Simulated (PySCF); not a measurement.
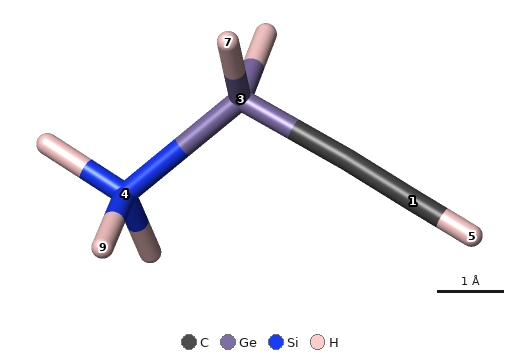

**Figure 1.** The structure as given in the input (stick view, seen at a tilt; atoms are numbered from 1 in the order of the input). Sticks mark near contacts.

**NMR shielding calculation, with input and output: C2H6GeSi**

C2H6GeSi, SMILES C#[C][GeH2][SiH3], computed with GIAO PBE0/pcSseg-1 NMR shielding, non-relativistic, gas phase (PySCF 2.14.0).

The geometry comes from this level: GFN2-xTB. Figures and captions count atoms from 1; the log counts them from 0 in places.

Input file
```
{"job": {"kind": "nmr", "xc": "PBE0", "basis": "pcSseg-1"}, "charge": 0, "multiplicity": 1}
C      2.034153    -1.798897     0.658015
C      1.469822    -0.817093     0.251109
Ge     0.508691     0.697303    -0.382229
Si    -1.800495     0.501133    -0.065198
H      2.539137    -2.653377     1.011241
H      0.974140     0.836228    -1.813426
H      1.177673     1.862288     0.309322
H     -2.282945    -0.745231    -0.658883
H     -2.114380     0.499495     1.363330
H     -2.496914     1.622804    -0.695810
```

The first line tells a small driver script what to run in PySCF; the rest is the geometry in Å.

Machine: 1 CPU thread, shared host.

Launch command:
```bash
OMP_NUM_THREADS=1 python <driver script> task.json out
```

Log
```
coarse grid: 39024 points
cycle   1  E = -2445.4413866627  dE = -4.768e-01  |g| = 9.055e-01  |ddm| = 3.110e+00
cycle   2  E = -2445.4198488839  dE =  2.154e-02  |g| = 9.148e-01  |ddm| = 1.129e+00
cycle   3  E = -2445.5094799758  dE = -8.963e-02  |g| = 7.893e-02  |ddm| = 6.599e-01
cycle   4  E = -2445.5102394545  dE = -7.595e-04  |g| = 2.615e-02  |ddm| = 8.246e-02
cycle   5  E = -2445.5103731224  dE = -1.337e-04  |g| = 1.156e-02  |ddm| = 2.329e-02
cycle   6  E = -2445.5104080524  dE = -3.493e-05  |g| = 1.154e-03  |ddm| = 1.031e-02
cycle   7  E = -2445.5104084651  dE = -4.128e-07  |g| = 3.123e-04  |ddm| = 2.065e-03
final grid: 79616 points
cycle   8  E = -2445.5104054998  dE = -2.749e-09  |g| = 3.479e-04  |ddm| = 1.036e-03
cycle   9  E = -2445.5104054777  dE =  2.204e-08  |g| = 4.516e-04  |ddm| = 7.478e-04
cycle  10  E = -2445.5104055289  dE = -5.123e-08  |g| = 1.406e-04  |ddm| = 4.248e-04
cycle  11  E = -2445.5104055339  dE = -4.953e-09  |g| = 4.881e-06  |ddm| = 9.687e-05
cycle  12  E = -2445.5104055339  dE = -1.819e-12  |g| = 1.966e-06  |ddm| = 7.179e-06
```

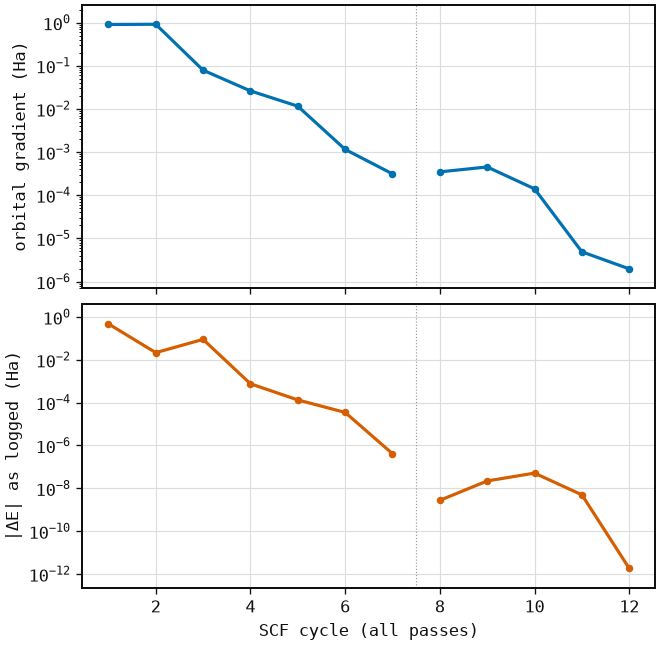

**Figure 2.** Convergence of the self-consistent field: orbital gradient and size of the energy change against the SCF cycle. The dotted line marks the change from a coarse to the final integration grid. The first 7 cycles use a coarse grid, the final grid takes over at cycle 8, and the field converges after 12 cycles in all.

```
converged SCF energy = -2445.5104055339

GIAO shielding tensors (ppm)
atom      isotropic    diamagn.    paramagn.     s11        s22        s33       span
  0 C       82.236     260.019    -177.783     -5.383     -3.289    255.380    260.763
  1 C      102.365     269.272    -166.907      6.634      7.128    293.334    286.700
  2 Ge    1635.486    2755.711   -1120.225   1573.006   1635.037   1698.414    125.408
  3 Si     458.842     878.850    -420.008    452.431    455.011    469.083     16.651
  4 H       29.966      33.462      -3.496     24.549     24.642     40.707     16.158
  5 H       27.505      28.005      -0.500     20.489     22.779     39.247     18.758
  6 H       27.518      27.992      -0.475     20.558     22.729     39.266     18.708
  7 H       28.014      27.825       0.189     24.236     25.982     33.823      9.587
  8 H       28.013      27.773       0.239     24.267     25.859     33.912      9.644
  9 H       28.184      27.540       0.644     24.415     25.616     34.521     10.105
```

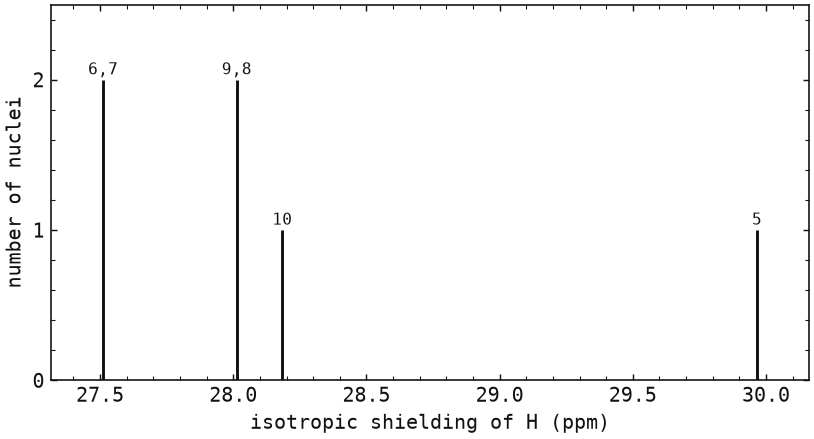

**Figure 3.** Isotropic shieldings of the hydrogen nuclei in this fixed geometry, labelled by atom number; shielding grows to the right, so chemical shift grows to the left. The least shielded is H6 (27.5 ppm), the most shielded H5 (30.0 ppm).

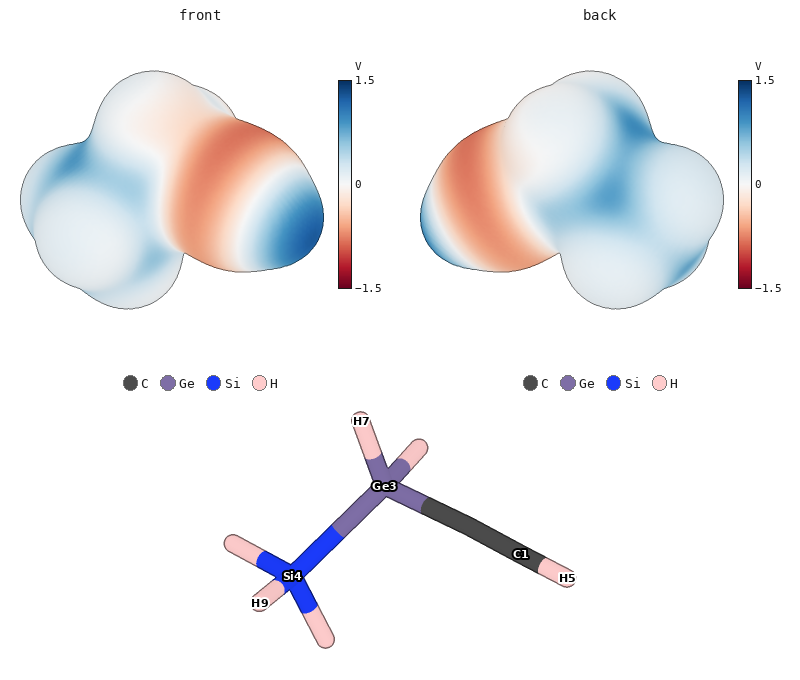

**Figure 4.** The electrostatic potential painted on the density surface at 0.001 e/bohr³, seen at a tilt and from behind; the colour scale runs from red (negative) to blue (positive). The bare structure is drawn below in the same view. A positive charge is drawn to the negative regions and a negative charge to the positive ones. Its dipole moment is 0.73 D.

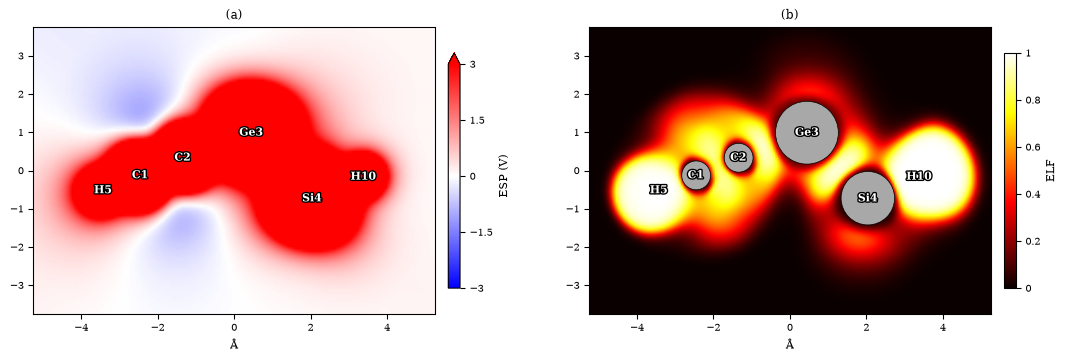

**Figure 5.** (a) electrostatic potential; (b) ELF on the plane of atoms C2, Ge3 and Si4. Grey discs, where drawn, cover atomic cores. The section cuts through C, Ge, Si and H sites. C–C (1.20 Å): the ELF peaks at about 0.85 between the atoms; a double or triple bond. C–Ge (1.90 Å): the ELF peaks at about 0.95 in the valence shell of C, 0.7 Å from its nucleus, and is about 0.60 at the midpoint. Si–H (1.46 Å): the ELF climbs to about 1 towards the hydrogen.

Key numbers

| quantity | value |
| --- | --- |
| outcome | converged |
| total energy | −2445.510406 hartree |
| HOMO | −7.93 eV |
| LUMO | −0.02 eV |
| dipole moment | 0.73 D |
| isotropic shielding, C | 82.2 to 102.4 ppm |
| isotropic shielding, Ge | 1635.5 ppm |
| isotropic shielding, Si | 458.8 ppm |
| isotropic shielding, H | 27.5 to 30.0 ppm |
| wall time | 23 s |
| peak memory | 0.64 GiB |

Notes

Spin–orbit coupling is left out, which matters for the heavy atoms.

Hardware used: one thread of Arm Neoverse N1. The machine was shared with other jobs.
